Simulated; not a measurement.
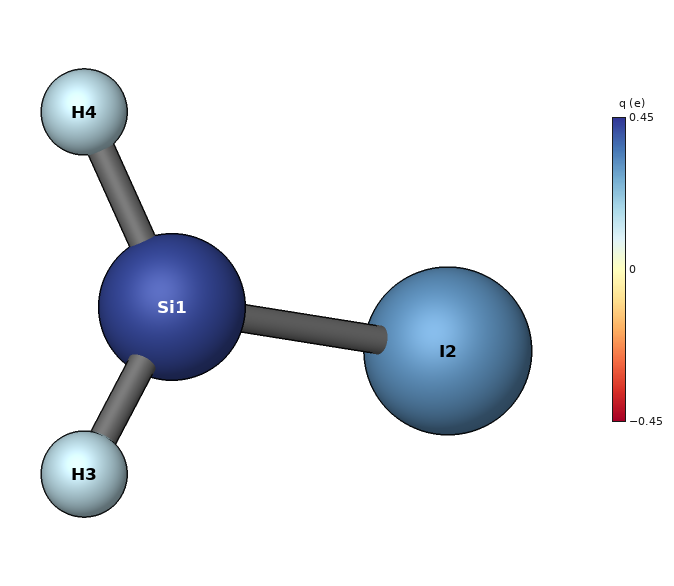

Atoms are coloured by their Mulliken charges. Charge +1, singlet. Computed geometry: PBE0-D4/def2-TZVP optimisation. No frequency run is at hand to confirm it as a minimum. Properties computed with RKS PBE0-D4/def2-TZVP, core potentials on I.

List the Mulliken charges.

| atom | value (e) |
| --- | --- |
| Si1 | 0.42 |
| I2 | 0.30 |
| H3 | 0.14 |
| H4 | 0.14 |

Mulliken values depend strongly on the basis set and can even reverse the polarity of a bond.

Cost: the PBE0-D4/def2-TZVP relaxation behind this (4 atoms in its input) took 7.5 s of wall time on 2 threads of Arm Neoverse V1. The host was shared, so the time is rough. The program was a development build.
